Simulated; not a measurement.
# A two-dimensional sheet of Nb₂N of the M2X type: a line through an energy map, part 2 of 2

How does the energy of a two-dimensional sheet of Nb₂N of the M2X type (3 atoms in the cell) vary with lattice constant a of the sheet (both vectors scaled alike), at thickness: height of Nb1 above Nb2, all heights scaled alike = 2.264 Å?

DFT PBE+D3(BJ), scalar-relativistic, plane waves, PAW. Earlier steps stand in the parts before.

## 7. Grid point (3.177 Å, 2.264 Å)

input.yaml reads:

```yaml
crystal:
  lattice:
    - [3.177, 0.0, 0.0]
    - [-1.5885, 2.7513627078, 0.0]
    - [0.0, 0.0, 30.0]
  atoms:
    - { symbol: Nb, position: [0.3333333333, 0.6666666667, 0.5377333333] }
    - { symbol: Nb, position: [0.6666666667, 0.3333333333, 0.4622666667] }
    - { symbol: "N", position: [0.0, 0.0, 0.5] }
  periodic: [true, true, false]
basis:
  ecutwfc: 420
kpoints:
  mp_grid: { grid: [15, 15, 1] }
hamiltonian:
  xc: pbe
  pseudopotentials: { kind: paw, paw: { folder: soft_1 } }
  dispersion: d3bj
scf:
  occupations: { method: gaussian, width: 0.1 }
output:
  forces: true
  stress: true
  eigenvalues: true
  write_density: true
  write_potential: true
  elf: true
  volumetric_format: npy
```

Launch:

```sh
$ dft run input.yaml --threads 1 --pin off --max-ram 3072MiB --backend cpu --events-out ev --progress --plain --runs-dir out
```

Standard output:

```text
Warning: RAYON_NUM_THREADS=1 ignored (pool sized by the plan → 1); use --threads N
Engine: dft, aarch64-unknown-linux-gnu
Pseudopotentials: kind: paw
Pseudopotential: Nb, paw, valence charge 13, recommended cutoff 420 eV (normal), <dir>
Pseudopotential: N, paw, valence charge 5, recommended cutoff 420 eV (normal), <dir>
Functional definition: PBE
  parameter kappa = 0.804
  parameter beta = 0.06672455060314922
  exchange = pbe_x(kappa = kappa, mu = beta*pi^2/3)
  correlation = pbe_c(beta = beta)
Crystal: 3 atoms, lattice volume = 262.232 Å³
Basis set: ecut = 420 eV, 5129 PW (Γ), exchange–correlation on 48×48×432 points (8 copies of the dense FFT grid, shifted against one another)
Bands: 20, of which v1, the nominal top of the filled ones, is band 16 counted from 1 (15 counted from 0)
Symmetry: 12 space group operations
Space group: P-3m1 (ITA 164), of the structure as read, at distance tolerance 6.4e-5 Å
k-points: 27 of 225
Non-local potential: Nb, projectors of the file, l = 0: 3, l = 1: 2, l = 2: 2, l = 3: 1
Non-local potential: N, projectors of the file, l = 0: 2, l = 1: 2, l = 2: 1
PAW form: soft (Blöchl's): semilocal exchange-correlation on the pseudo side does not see the compensation charge
PAW one-centre angular grid: Nb, 590 points (default); XC on 64 Gauss nodes
PAW one-centre angular grid: N, 110 points (default); XC on 64 Gauss nodes
Initial density: superposition of atomic densities (neutral atoms: chi_scale 0, normalization atom)
Initial wavefunctions: pseudopotential atomic-orbital guess
Functional: x = pbe(κ = 0.804, μ = 0.2195149727645171), c = pbe(β = 0.06672455060314922)
SCF iter   1: F=—  HF=-9493.719894 eV  |F-HF|=—  |Δ(HF+E_count)|=         —  Δρ=6.52e-2  dr2=2.00e1  ethr=3.10e-3  ⟨swp⟩=11.2  Hψ=4035  notcnv=0
preconditioner: auto → LDOS  [metal: Δε(μ)=0.058 eV  Ē_g=6.648 eV  σ=0.100 eV  W_gap=0.30  n_scr=18 (ndim 8)  ℏωp=8.3 eV  f_vac=0.752  D(μ)=2.52/eV (n_scr^D=12)  β→1.0]
SCF iter   2: F=—  HF=-9489.326709 eV  |F-HF|=—  |Δ(HF+E_count)|=    4.39e0  Δρ=2.14e-2  dr2=9.73e-1  ethr=3.10e-3  ⟨swp⟩=5.3  Hψ=1912  notcnv=0  defer=5
SCF iter   3: F=—  HF=-9489.274804 eV  |F-HF|=—  |Δ(HF+E_count)|=   5.19e-2  Δρ=6.26e-3  dr2=1.26e-1  ethr=3.10e-3  ⟨swp⟩=3.8  Hψ=1392  notcnv=0
SCF iter   4: F=—  HF=-9489.235243 eV  |F-HF|=—  |Δ(HF+E_count)|=   3.96e-2  Δρ=1.78e-3  dr2=1.04e-2  ethr=4.08e-4  ⟨swp⟩=3.4  Hψ=1563  notcnv=0  defer=7
SCF iter   5: F=—  HF=-9489.234732 eV  |F-HF|=—  |Δ(HF+E_count)|=   5.10e-4  Δρ=3.60e-4  dr2=5.14e-4  ethr=3.34e-5  ⟨swp⟩=3.7  Hψ=1175  notcnv=0  defer=7
SCF iter   6: F=—  HF=-9489.234971 eV  |F-HF|=—  |Δ(HF+E_count)|=   2.38e-4  Δρ=1.23e-4  dr2=5.43e-5  ethr=1.66e-6  ⟨swp⟩=3.5  Hψ=1121  notcnv=0  defer=7
SCF iter   7: F=—  HF=-9489.235009 eV  |F-HF|=—  |Δ(HF+E_count)|=   3.86e-5  Δρ=4.43e-5  dr2=6.24e-6  ethr=1.75e-7  ⟨swp⟩=3.8  Hψ=1216  notcnv=0  defer=7
SCF iter   8: F=—  HF=-9489.235009 eV  |F-HF|=—  |Δ(HF+E_count)|=   2.63e-8  Δρ=7.93e-6  dr2=3.18e-7  ethr=2.01e-8  ⟨swp⟩=3.6  Hψ=1178  notcnv=0  defer=7
SCF iter   9: F=-9489.235010 eV  HF=-9489.235010 eV  |F-HF|=3.87e-9  |Δ(HF+E_count)|=   4.72e-7  Δρ=2.70e-6  dr2=3.61e-8  ethr=3.23e-10  ⟨swp⟩=23.5  Hψ=6927  notcnv=0
SCF 1 converged in 9 iterations: F = -9489.235010 eV  dr2 = 3.61e-8
SCF converged after 9 iterations
Free energy (F): -9489.235010 eV
Harris-Foulkes:  -9489.235010 eV  (|F-HF|=3.87e-9)
Internal energy: -9489.227227 eV  (E = F + TS)
E sigma→0 (E₀):  -9489.231118 eV
Entropy (-TS):   -0.007783 eV (-2.594 meV/atom)
Fermi energy:    -4.620186 eV
--- Per-component energies (eV) ---
  E_band       = -823.646956
  E_kinetic    = 869.392170
  E_local      = -63059.554408  (includes V_loc(G=0)·N_el)
  E_nonlocal   = 223.901084
  E_hartree    = 30934.822102
  E_xc         = -388.018762
  E_vxc        = -472.857407  (∫ρ·V_xc dr)
  E_paw        = -6291.516712  (= ΣΔE_a)
  E_vpaw       = -254.142179  (= ΣTr[D̂ρ^β])
  E_aug_tail   = 0.000933  (compensation charges beyond the density's cutoff)
  E_ewald      = 28222.667037
  E_disp       = -0.920671  (pairwise vdW)
  E_smearing   = -0.007783  (= −TS)
  E_closure    = -0.000000  (closes the sum)
  Σ components = -9489.235010   (vs F -9489.235010, Δ=0.00e0)
--- Forces (eV/Å), atoms counted from 1 ---
  atom   1  Nb     0.00000000    -0.00000000    -0.57305810
  atom   2  Nb    -0.00000000     0.00000000     0.57305810
  atom   3  N      0.00000000     0.00000000     0.00000000
  max |Σ_I F_I| component: 1.85e-17 eV/Å
--- 2D stress c σ (N/m, compression-positive) ---
       -5.802012       0.000000       0.000000
        0.000000      -5.802012       0.000000
        0.000000       0.000000       0.000000
  P = ½ c Tr σ = -5.8020 N/m
--- Band table (eV; the first three rows and the last of 27) ---
  k-point 0: bands = ["-60.2210", "-60.0787", "-36.7999", "-35.9910", "-35.9849", "-35.9849", "-35.8701", "-35.8701", "-20.8755", "-12.0457", "-10.8614", "-10.8614", "-6.2062", "-5.5044", "-5.5044", "-5.1849", "-5.1244", "-3.6563", "-3.6563", "-3.1537"]
  k-point 1: bands = ["-60.2168", "-60.0773", "-36.7931", "-36.0459", "-35.9959", "-35.9611", "-35.8904", "-35.8708", "-20.8559", "-11.9533", "-10.9365", "-10.8405", "-6.0787", "-5.7942", "-5.4310", "-5.1342", "-5.0881", "-3.9841", "-3.6913", "-2.7936"]
  k-point 2: bands = ["-60.2048", "-60.0734", "-36.7748", "-36.1393", "-36.0251", "-35.9643", "-35.9372", "-35.8746", "-20.8048", "-11.7063", "-11.1023", "-10.7868", "-6.2714", "-5.8234", "-5.3633", "-5.2238", "-4.9589", "-3.9710", "-3.6842", "-2.8707"]
  k-point 26: bands = ["-60.0761", "-60.0761", "-36.5923", "-36.5439", "-36.5439", "-36.1821", "-36.0275", "-36.0275", "-20.5732", "-11.1039", "-11.1039", "-10.1880", "-6.0667", "-6.0233", "-6.0233", "-4.2347", "-3.5247", "-3.5247", "-1.8758", "-1.8758"]
```

Run time: 10 s. Hardware: 1 thread of Arm Neoverse V2, shared host; peak memory 0.48 GiB.

Read from this run: work function 4.62 eV.

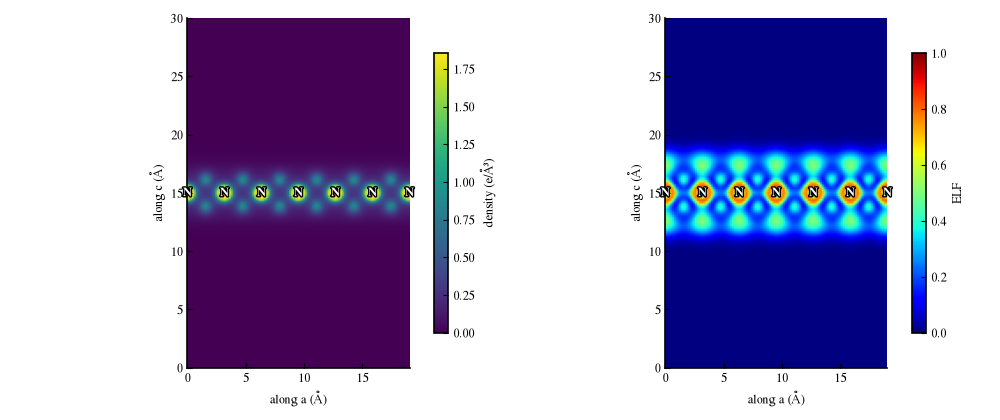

Density (left) and ELF (right) in a lattice plane of the grid's cell (edges 3.18 and 30.00 Å, at 0.000 of the third edge), which holds N. Only atoms in the plane are labelled; the density scale stops at 1.85 e/Å³. Both are smooth fields of the valence electrons: close to the nuclei they are not physical.

Outside the cores ELF peaks at 0.81 in the shell around N, 0.6 Å from N; 0.80 outside the outer layer, 2.1 Å from Nb.

## 8. Grid point (3.240 Å, 2.264 Å)

Edit input.yaml of step 7 so:

```diff
@@ -2,4 +2,4 @@
   lattice:
-    - [3.177, 0.0, 0.0]
-    - [-1.5885, 2.7513627078, 0.0]
+    - [3.24, 0.0, 0.0]
+    - [-1.62, 2.8059223083, 0.0]
     - [0.0, 0.0, 30.0]
@@ -24,5 +24 @@
   eigenvalues: true
-  write_density: true
-  write_potential: true
-  elf: true
-  volumetric_format: npy
```

Launch:

```sh
$ dft run input.yaml --threads 1 --pin off --max-ram 3072MiB --backend cpu --events-out ev --progress --plain --runs-dir out
```

Standard output, shortened:

```text
Warning: RAYON_NUM_THREADS=1 ignored (pool sized by the plan → 1); use --threads N
[...]
[... 4 set-up lines as earlier in the session ...]
[...]
Crystal: 3 atoms, lattice volume = 272.736 Å³
Basis set: ecut = 420 eV, 5441 PW (Γ), exchange–correlation on 48×48×432 points (8 copies of the dense FFT grid, shifted against one another)
Bands: 20, of which v1, the nominal top of the filled ones, is band 16 counted from 1 (15 counted from 0)
[... 1 set-up line as earlier in the session ...]
Space group: P-3m1 (ITA 164), of the structure as read, at distance tolerance 6.5e-5 Å
k-points: 27 of 225
[...]
SCF iter   1: F=—  HF=-9493.546800 eV  |F-HF|=—  |Δ(HF+E_count)|=         —  Δρ=6.40e-2  dr2=2.00e1  ethr=3.10e-3  ⟨swp⟩=11.1  Hψ=3950  notcnv=0
[...]
SCF iter   9: F=-9489.054959 eV  HF=-9489.054959 eV  |F-HF|=2.53e-8  |Δ(HF+E_count)|=   3.03e-7  Δρ=2.69e-6  dr2=4.42e-8  ethr=3.23e-10  ⟨swp⟩=14.4  Hψ=3748  notcnv=0
[...]
SCF converged after 9 iterations
Free energy (F): -9489.054959 eV
[...]
E sigma→0 (E₀):  -9489.050175 eV
Entropy (-TS):   -0.009568 eV (-3.189 meV/atom)
Fermi energy:    -4.591114 eV
[...]
--- Forces (eV/Å), atoms counted from 1 ---
  atom   1  Nb    -0.00000000    -0.00000000    -1.11649756
  atom   2  Nb     0.00000000     0.00000000     1.11649756
  atom   3  N     -0.00000000     0.00000000     0.00000000
[...]
--- 2D stress c σ (N/m, compression-positive) ---
      -10.472099       0.000000       0.000000
        0.000000     -10.472099       0.000000
        0.000000       0.000000       0.000000
  P = ½ c Tr σ = -10.4721 N/m
--- Band table (eV; the first three rows and the last of 27) ---
  k-point 0: bands = ["-60.2286", "-60.1019", "-36.7344", "-36.0322", "-36.0322", "-36.0170", "-35.9196", "-35.9196", "-20.6523", "-11.7208", "-10.6205", "-10.6205", "-6.1345", "-5.4706", "-5.4706", "-5.1006", "-4.9352", "-3.6650", "-3.6650", "-3.1388"]
[...]
```

Wall time 7.5 s (1 thread of Arm Neoverse V2, shared host); peak memory 0.49 GiB.

Read from this run: work function 4.59 eV.

## 9. Results

What follows sums up all 2 parts.

```
lattice constant a of the sheet (both vectors scaled alike) (Å)  step  energy (meV/atom)  slope (meV/atom per Å)  work function of the top face (eV)
                                                          2.928     3                238                   −2716                               4.744
                                                          2.990     4                101                   −1703                               4.721
                                                          3.053     5                 24                    −784                               4.689
                                                          3.115     6                  0                       0                               4.653
                                                          3.177     7                 21                     664                               4.620
                                                          3.240     8                 81                    1223                               4.591
                                                          3.302     –                171                    1673                               4.567
```

Energies count from the lowest point of the line. Rows without a step come from runs not printed here or follow by symmetry. Slopes come from the forces (and the stress, where the cell changes), not from differences of energies.

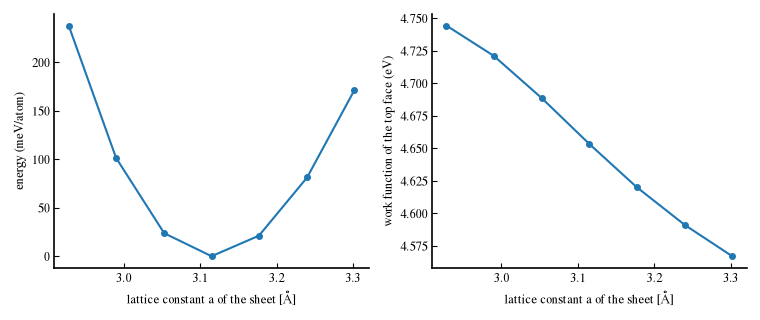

Energy and work function of the top face along the line.

**Reading.** The lowest point of the line is at 3.115 Å. Energies and slopes round the minimum, fitted together, put the minimum at 3.1150 Å, with a curvature of about 12000 meV/atom per Å². The highest point computed, at 2.928 Å, lies 238 meV/atom above the lowest. This is one cut through a surface in two coordinates; it holds the lowest point sampled, which need not be a minimum. The final runs have no spin polarisation, so no magnetic state was tried and one may lie lower.
